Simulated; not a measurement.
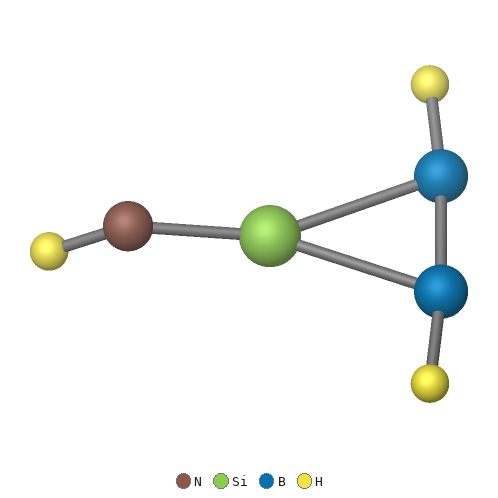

The geometry was computed by an optimisation with PBE0-D4/def2-TZVP. No frequency run is at hand to confirm it as a minimum. Properties computed with RKS PBE0-D4/def2-TZVPP.

Estimate the dispersion correction.

Answer. −11.6 kJ/mol.

What is the HOMO–LUMO gap?

Answer. 4.05 eV.

Give the HOMO energy (Kohn–Sham orbital) at this level.

Answer. −6.87 eV.

The PBE0-D4/def2-TZVPP run behind this (7 atoms in its input) took 3.1 s on 2 threads of Arm Neoverse V1. The host was shared, so the time is rough. The program was a development build.
